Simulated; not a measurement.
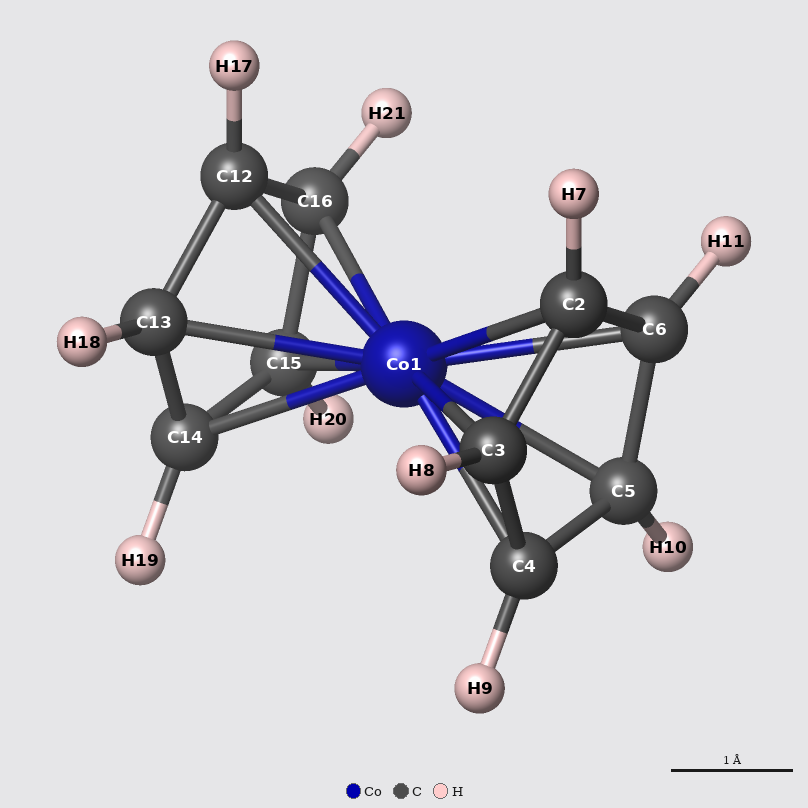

State: neutral, doublet. Geometry: a fixed input geometry, not necessarily a minimum. Other spin states may lie lower. Basis: def2-SVP on H, C; pcseg-2 on Co. Computed at fixed atoms with the program. R, U and RO name restricted, unrestricted and restricted open-shell orbitals; core potentials come with def2 and Stuttgart sets past Kr, some runs use density fitting (about 1 meV), and each entry rests on the lowest determinant that the runs found.

```xyz
21
charge 0, multiplicity 2
Co    0.0000    0.0000    0.0000
C     1.2164    0.0000    1.7300
C     0.3759    1.1569    1.7300
C    -0.9841    0.7150    1.7300
C    -0.9841   -0.7150    1.7300
C     0.3759   -1.1569    1.7300
H     2.3014    0.0000    1.7300
H     0.7112    2.1888    1.7300
H    -1.8619    1.3527    1.7300
H    -1.8619   -1.3527    1.7300
H     0.7112   -2.1888    1.7300
C     1.2164    0.0000   -1.7300
C     0.3759    1.1569   -1.7300
C    -0.9841    0.7150   -1.7300
C    -0.9841   -0.7150   -1.7300
C     0.3759   -1.1569   -1.7300
H     2.3014    0.0000   -1.7300
H     0.7112    2.1888   -1.7300
H    -1.8619    1.3527   -1.7300
H    -1.8619   -1.3527   -1.7300
H     0.7112   -2.1888   -1.7300
```

Give total energies (hartree) and ⟨S²⟩ of the determinant for RO-PBE0; U-PBE0.

| method | energy (Eh) | ⟨S²⟩ |
| --- | --- | --- |
| RO-PBE0 | -1768.9306 | 0.75 |
| U-PBE0 | -1768.9329 | 0.77 |
